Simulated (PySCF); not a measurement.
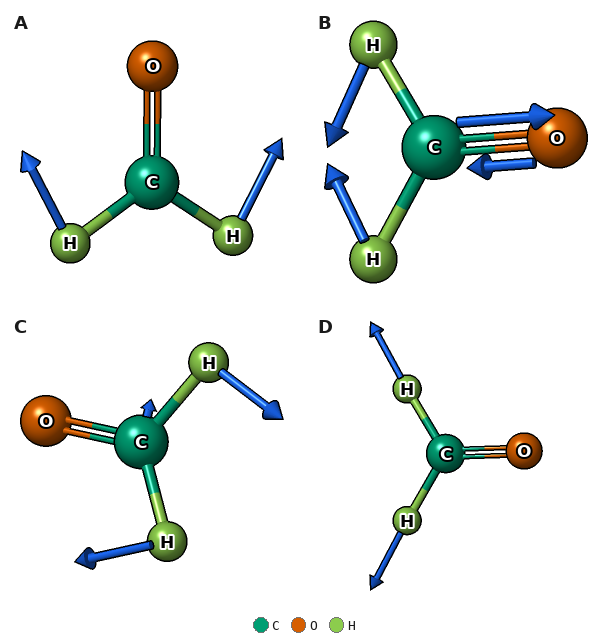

4 normal modes of one molecule or complex, as arrows. Harmonic vibrations computed with RKS-based B3LYP, C def2-TZVP, O def2-TZVP, H def2-TZVP; non-relativistic; density fitting (PySCF 2.14.0) at a stationary point of the same level.

Match the panels to the wavenumbers 1267 cm⁻¹, 1535 cm⁻¹, 1821 cm⁻¹, 2882 cm⁻¹.

A: 1535 cm⁻¹, H–C–H bending
B: 1821 cm⁻¹
C: 1267 cm⁻¹, H–C–O bending
D: 2882 cm⁻¹, in-phase stretching of 2 C–H bonds

Cost: the PySCF run behind this (4 atoms in its input) took 20 s of wall time on 2 threads of Intel Xeon 6975P-C (Granite Rapids). The host was shared with other jobs, which can slow a run.
